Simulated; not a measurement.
**GaAsH₃ (doublet): trial inputs and their diagnosis at a displaced geometry (v1)**

1 input is run for GaAsH₃ (doublet) as typed; the log has to tell whether the result can be used and what must change.

Computed with an electronic-structure code, Gaussian basis. Level: the settings change from run to run.

28 further runs of the same task are left out: 14 that didn't finish, 14 set aside as unsound or not needed.

## Step 1: The geometry

The geometry is a PBE0/def2-TZVP stationary point (not a proven minimum) with its atoms shifted at random (size 0.040 Å). No spin-orbit coupling is included. The filled d shell of Ga, As may be among the frozen orbitals whatever the setting's name suggests; the logs give the count.

5 atoms, charge 0, spin multiplicity 2.

Atoms are counted from 1 here; the program's logs count them from 0.

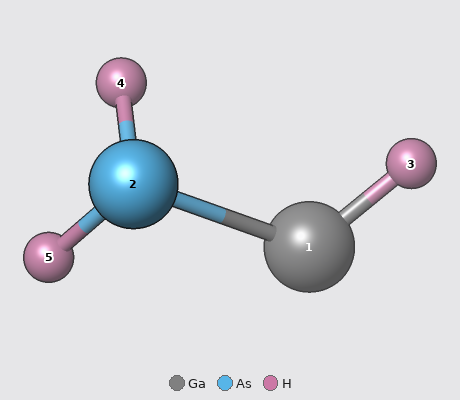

The structure; gallium grey, arsenic blue, hydrogen pink; atoms are numbered from 1 in the order of the file.

## Step 2: Try 1

Input file in.yaml:

```yaml
crystal:
  periodic: [false, false, false]
  atoms:
    - {symbol: Ga, position_ang: [-0.018772, 0.061132, 1.283207]}
    - {symbol: As, position_ang: [0.044060, -0.045797, -1.186262]}
    - {symbol: H, position_ang: [0.107576, -1.295398, 2.010469]}
    - {symbol: H, position_ang: [-1.321600, -0.830190, -1.178324]}
    - {symbol: H, position_ang: [-0.762473, 1.300986, -1.419871]}
basis:
  gaussian: {orbitals: 6-31G, fitting: {mean_field: def2-universal-jkfit}}
magnetization: {spin_polarized: false, initial_magnetization: 1}
hamiltonian: {xc: pbe0}
correlation: {method: sc_nevpt2, electrons: valence, active_space: {window: {electrons: 3, orbitals: 3}}}
```

On the command line:

```console
> dft run in.yaml --threads 1 --pin off --events-out ev --progress --plain --max-ram 2393MiB
```

Log:

```text
Error: invalid value for `correlation.active_space`: it starts from restricted Hartree–Fock orbitals; set hamiltonian.xc: hf without magnetization.spin_polarized
```

Wall time 0.03 s (1 thread of Intel Xeon at 2.50GHz, shared host).

Diagnosis: The run was refused. An active space is asked on a functional's orbitals. To mend it, start from Hartree-Fock.

## Step 3: How the runs ended

| try | level | ended | cause | time |
| --- | --- | --- | --- | --- |
| 1 | NEVPT2(3,3)/6-31G | refused | an active space is asked on a functional's orbitals | 0.03 s |

1 refused.
